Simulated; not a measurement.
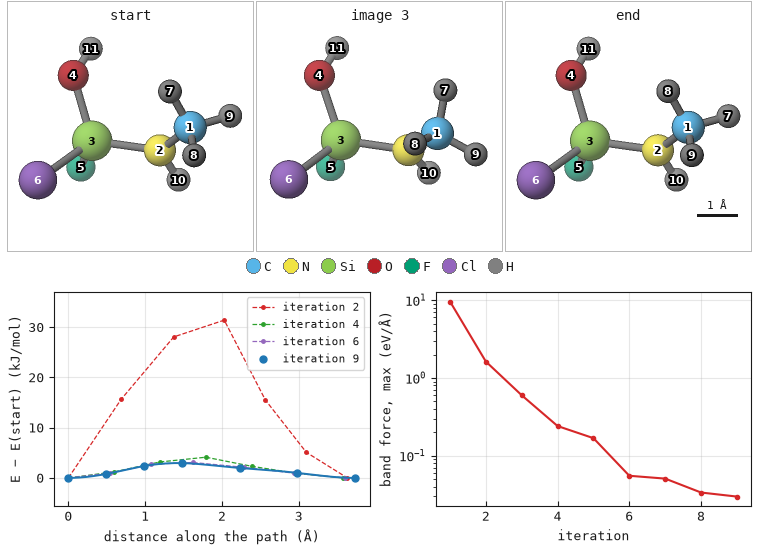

A nudged-elastic-band calculation for CH₅ClFNOSi. Images are numbered from 0 (start) to 6 (end). The plot follows the band through its iterations. Style: ball-and-stick. Shown at a tilt.

The calculation used an electronic-structure code, RKS revPBE/6-31G. Set-up: 5 movable images; climbing image; force threshold 0.03 eV/Å; iteration limit 60; starting path through a guess of the saddle point.

Question: How did the profile develop, and is the result final?

Answer: The result is final at these settings. The band converged in 9 iterations. The largest component of the band force went from 9.6 to 0.03 eV/Å. The climbing image converged on the top of the path. Its vibrational analysis gives one imaginary mode (117i cm⁻¹), as a transition state must have. The first iteration put the highest image at 260.84 kJ/mol. The barrier is about 2.95 kJ/mol in both directions, with image 3 at the top; the ends have the same energy.

Cost: 2.7 min on 1 thread of Arm Neoverse V2, with other jobs on the host, peak memory 0.13 GiB.
